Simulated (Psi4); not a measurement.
# Single-point calculation of CH$_{5}$AlO$_{2}$ (part 1 of 2)

CH$_{5}$AlO$_{2}$, computed with PBE/def2-SVP, UKS, dispersion D3(BJ) (Psi4 1.11).

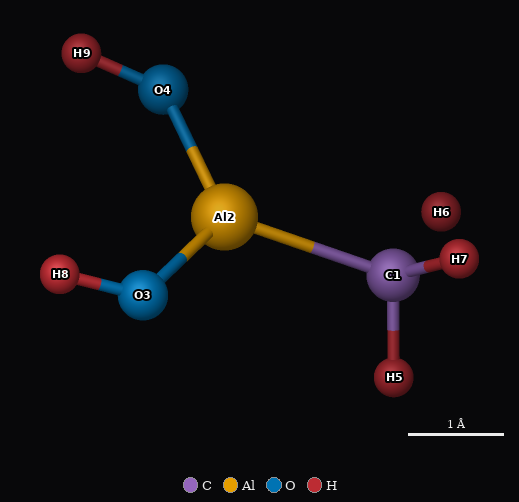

**Figure 1.** The input geometry (ball-and-stick view, seen at a tilt; atoms are numbered from 1 in the order of the input). Sticks mark near contacts. Bond lengths as drawn: Al–C 1.93 Å, Al–O 1.70 Å, C–H 1.09 Å and H–O 0.95 Å.

Input file (ch5alo2.dat)
```
memory 1.6 GB

molecule system {
  C      0.201556     0.883709    -1.103196
  Al     0.225376    -0.529021     0.216524
  O      1.184406    -1.898981    -0.075826
  O     -0.707074    -0.357661     1.625034
  H     -0.000304     0.486239    -2.101406
  H     -0.780650     1.863510    -0.803740
  H      1.172506     1.385089    -1.153806
  H      1.274996    -2.648431     0.508214
  H     -0.757474    -0.993361     2.335354
  symmetry c1
}

set globals {
  basis     def2-SVP
  reference uks
  guess_mix true
}

set reference uhf
set stability_analysis follow
set max_attempts 5
energy('scf')
set reference uks
set stability_analysis none
set guess read
set guess_mix false

E, wfn = energy('pbe-d3bj', return_wfn=True)
```

Command:
```bash
psi4 -i ch5alo2.dat -o ch5alo2.out -n 1
```

The program's output
```
Psi4 1.11 release

   => Loading Basis Set <=

    Name: DEF2-SVP
    Role: ORBITAL
    Keyword: BASIS

         ---------------------------------------------------------
                                   SCF
                              UHF Reference
                        1 Threads,   1525 MiB Core
         ---------------------------------------------------------

  ==> Geometry <==

    Molecular point group: c1
    Full point group: C1

    Geometry (in Angstrom), charge = 0, multiplicity = 1:

       Center              X                  Y                   Z               Mass
    ------------   -----------------  -----------------  -----------------  -----------------
         C           -0.022764810048     1.405614765827    -1.315776570060    12.000000000000
         AL           0.001055189952    -0.007115234173     0.003943429940    26.981538530000
         O            0.960085189952    -1.377075234173    -0.288406570060    15.994914619570
         O           -0.931394810048     0.164244765827     1.412453429940    15.994914619570
         H           -0.224624810048     1.008144765827    -2.313986570060     1.007825032230
         H           -1.004970810048     2.385415765827    -1.016320570060     1.007825032230
         H            0.948185189952     1.906994765827    -1.366386570060     1.007825032230
         H            1.050675189952    -2.126525234173     0.295633429940     1.007825032230
         H           -0.981794810048    -0.471455234173     2.122773429940     1.007825032230

  Running in c1 symmetry.

  Rotational constants: A =      0.21148  B =      0.18488  C =      0.10049 [cm^-1]
  Rotational constants: A =   6340.04775  B =   5542.50357  C =   3012.47768 [MHz]
  Nuclear repulsion =  157.232235405921728

  Charge       = 0
  Multiplicity = 1
  Electrons    = 40
  Nalpha       = 20
  Nbeta        = 20

  ==> Algorithm <==

  SCF Algorithm Type is DF.
  DIIS enabled.
  MOM disabled.
  Fractional occupation disabled.
  Guess Type is SAD.
  Energy threshold   = 1.00e-06
  Density threshold  = 1.00e-06
  Integral threshold = 1.00e-12

  ==> Primary Basis <==

  Basis Set: DEF2-SVP
    Blend: DEF2-SVP
    Number of shells: 41
    Number of basis functions: 85
    Number of Cartesian functions: 89
    Spherical Harmonics?: true
    Max angular momentum: 2

   => Loading Basis Set <=

    Name: (DEF2-SVP AUX)
    Role: JKFIT
    Keyword: DF_BASIS_SCF

  ==> Integral Setup <==

  DFHelper Memory: AOs need 0.027 GiB; user supplied 1.118 GiB.
  SCF_SUBTYPE=INCORE selected. In-core MEM_DF algorithm will be used.
  Using in-core AOs.

  ==> MemDFJK: Density-Fitted J/K Matrices <==

    J tasked:                   Yes
    K tasked:                   Yes
    wK tasked:                   No
    Memory [MiB]:              1144
    Algorithm:                 Core
    Schwarz Cutoff:           1E-12
    Mask sparsity (%):       1.9377
    Fitting Condition:        1E-10

   => Auxiliary Basis Set <=

  Basis Set: (DEF2-SVP AUX)
    Blend: DEF2-UNIVERSAL-JKFIT
    Number of shells: 143
    Number of basis functions: 447
    Number of Cartesian functions: 530
    Spherical Harmonics?: true
    Max angular momentum: 4

  Minimum eigenvalue in the overlap matrix is 1.5141687951E-02.
  Reciprocal condition number of the overlap matrix is 3.0149633798E-03.
    Using symmetric orthogonalization.

  ==> Pre-Iterations <==

  SCF Guess: Superposition of Atomic Densities via on-the-fly atomic UHF (no occupation information).

   -------------------------
    Irrep   Nso     Nmo
   -------------------------
     A         85      85
   -------------------------
    Total      85      85
   -------------------------

  ==> Iterations <==

                           Total Energy        Delta E     RMS |[F,P]|

   @DF-UHF iter SAD:  -430.73440603633139   -4.30734e+02   0.00000e+00
  Mixing beta HOMO/LUMO orbitals (20,21)
   @DF-UHF iter   1:  -432.04071325828659   -1.30631e+00   8.56429e-03 ADIIS/DIIS
   @DF-UHF iter   2:  -431.76939118085681    2.71322e-01   7.86797e-03 ADIIS/DIIS
   @DF-UHF iter   3:  -432.15123034549714   -3.81839e-01   5.45728e-03 ADIIS/DIIS
   @DF-UHF iter   4:  -432.26415789868037   -1.12928e-01   8.76264e-04 ADIIS/DIIS
   @DF-UHF iter   5:  -432.27614445105002   -1.19866e-02   3.90045e-04 ADIIS/DIIS
   @DF-UHF iter   6:  -432.27806592709612   -1.92148e-03   2.34869e-04 ADIIS/DIIS
   @DF-UHF iter   7:  -432.27883708521682   -7.71158e-04   1.33290e-04 ADIIS/DIIS
   @DF-UHF iter   8:  -432.27916986511809   -3.32780e-04   4.82446e-05 DIIS
   @DF-UHF iter   9:  -432.27920133969292   -3.14746e-05   1.75594e-05 DIIS
   @DF-UHF iter  10:  -432.27920717255432   -5.83286e-06   1.06125e-05 DIIS
   @DF-UHF iter  11:  -432.27921056687052   -3.39432e-06   6.81962e-06 DIIS
   @DF-UHF iter  12:  -432.27921257850272   -2.01163e-06   3.38924e-06 DIIS
   @DF-UHF iter  13:  -432.27921302551039   -4.47008e-07   1.53125e-06 DIIS
   @DF-UHF iter  14:  -432.27921307609307   -5.05827e-08   7.87888e-07 DIIS
  Energy and wave function converged.

    Wavefunction stable under totally symmetric rotations.
    Lowest totally symmetric eigenvalue: 0.111810
    Lowest UHF->UHF stability eigenvalues:
       A 0.111810

    Stability analysis over.

  ==> Post-Iterations <==

   @Spin Contamination Metric:   1.338214872E-08
   @S^2 Expected:                0.000000000E+00
   @S^2 Observed:                1.338214872E-08
   @S   Expected:                0.000000000E+00
   @S   Observed:                0.000000000E+00

    Orbital Energies [Eh]
    ---------------------

    Alpha Occupied:

       1A    -58.442221     2A    -20.527077     3A    -20.524654
       4A    -11.225524     5A     -4.876677     6A     -3.196659
       7A     -3.195113     8A     -3.193254     9A     -1.282990
      10A     -1.272159    11A     -0.883787    12A     -0.686154
      13A     -0.665846    14A     -0.543815    15A     -0.541576
      16A     -0.503042    17A     -0.491657    18A     -0.484525
      19A     -0.477676    20A     -0.425749

    Alpha Virtual:

      21A      0.103482    22A      0.130954    23A      0.176341
      24A      0.202730    25A      0.225629    26A      0.259058
      27A      0.266636    28A      0.283791    29A      0.322959
      30A      0.369427    31A      0.488893    32A      0.568475
      33A      0.583133    34A      0.588106    35A      0.646344
      36A      0.708344    37A      0.746702    38A      0.803100
      39A      0.850133    40A      0.881867    41A      0.899789
      42A      0.919518    43A      0.938974    44A      0.941001
      45A      1.044169    46A      1.065505    47A      1.143805
      48A      1.267638    49A      1.316663    50A      1.336711
      51A      1.342403    52A      1.415496    53A      1.454933
      54A      1.470638    55A      1.529299    56A      1.659425
      57A      1.671060    58A      1.738010    59A      1.758453
      60A      1.775472    61A      1.810356    62A      2.016421
      63A      2.026467    64A      2.031706    65A      2.066600
      66A      2.199940    67A      2.239862    68A      2.450256
      69A      2.584944    70A      2.599427    71A      2.605934
      72A      2.729673    73A      2.768338    74A      3.066014
      75A      3.080884    76A      3.163081    77A      3.173282
      78A      3.254084    79A      3.296627    80A      3.355018
      81A      3.376125    82A      3.525326    83A      3.584748
      84A      4.118223    85A      4.141810

    Beta Occupied:

       1A    -58.442221     2A    -20.527075     3A    -20.524656
       4A    -11.225515     5A     -4.876677     6A     -3.196659
       7A     -3.195112     8A     -3.193254     9A     -1.282989
      10A     -1.272159    11A     -0.883769    12A     -0.686155
      13A     -0.665848    14A     -0.543811    15A     -0.541574
      16A     -0.503040    17A     -0.491654    18A     -0.484524
      19A     -0.477678    20A     -0.425741

    Beta Virtual:

      21A      0.103482    22A      0.130954    23A      0.176342
      24A      0.202729    25A      0.225632    26A      0.259058
      27A      0.266638    28A      0.283791    29A      0.322961
      30A      0.369428    31A      0.488894    32A      0.568475
      33A      0.583131    34A      0.588103    35A      0.646339
      36A      0.708345    37A      0.746697    38A      0.803099
      39A      0.850139    40A      0.881869    41A      0.899793
      42A      0.919518    43A      0.938982    44A      0.941009
      45A      1.044166    46A      1.065500    47A      1.143808
      48A      1.267639    49A      1.316664    50A      1.336711
      51A      1.342404    52A      1.415495    53A      1.454933
      54A      1.470637    55A      1.529298    56A      1.659425
      57A      1.671058    58A      1.738011    59A      1.758444
      60A      1.775473    61A      1.810354    62A      2.016422
      63A      2.026460    64A      2.031700    65A      2.066600
      66A      2.199938    67A      2.239865    68A      2.450258
      69A      2.584951    70A      2.599427    71A      2.605934
      72A      2.729677    73A      2.768342    74A      3.066015
      75A      3.080885    76A      3.163085    77A      3.173283
      78A      3.254085    79A      3.296633    80A      3.355018
      81A      3.376124    82A      3.525326    83A      3.584748
      84A      4.118223    85A      4.141809

    Final Occupation by Irrep:
              A
    DOCC [    20 ]
    SOCC [     0 ]
    NA   [    20 ]
    NB   [    20 ]

  @DF-UHF Final Energy:  -432.27921307609307

   => Energetics <=

    Nuclear Repulsion Energy =            157.2322354059217275
    One-Electron Energy =                -912.1425842438341078
    Two-Electron Energy =                 322.6311357618192801
    Total Energy =                       -432.2792130760930718

  UHF NO Occupations:
  HONO-2 :   18  A 2.0000000
  HONO-1 :   19  A 2.0000000
  HONO-0 :   20  A 2.0000000
  LUNO+0 :   21  A 0.0000000
  LUNO+1 :   22  A 0.0000000
  LUNO+2 :   23  A 0.0000000
  LUNO+3 :   24  A 0.0000000

Computation Completed

Properties will be evaluated at   0.000000,   0.000000,   0.000000 [a0]

Properties computed using the SCF density matrix

 Multipole Moments:

 ------------------------------------------------------------------------------------
     Multipole            Electronic (a.u.)      Nuclear  (a.u.)        Total (a.u.)
 ------------------------------------------------------------------------------------

 L = 1.  Multiply by 2.5417464519 to convert [e a0] to [Debye]
 Dipole X            :          0.3177565           -0.2000812            0.1176753
 Dipole Y            :         -3.2563369            2.5343526           -0.7219843
 Dipole Z            :          2.6920203           -2.1340806            0.5579397
 Magnitude           :                                                    0.9200030

 ------------------------------------------------------------------------------------

	total time  =          2 seconds =       0.03 minutes

   => Loading Basis Set <=

    Name: DEF2-SVP
    Role: ORBITAL
    Keyword: BASIS

   => PBE-D3(BJ): Empirical Dispersion <=

        s6 =       1.000000
        s8 =       0.787500
        a1 =       0.428900
        a2 =       4.440700
```

The Psi4 run behind this (9 atoms in its input) took 7.8 s on one thread of Intel Xeon 6975P-C (Granite Rapids). The host was shared with other jobs.
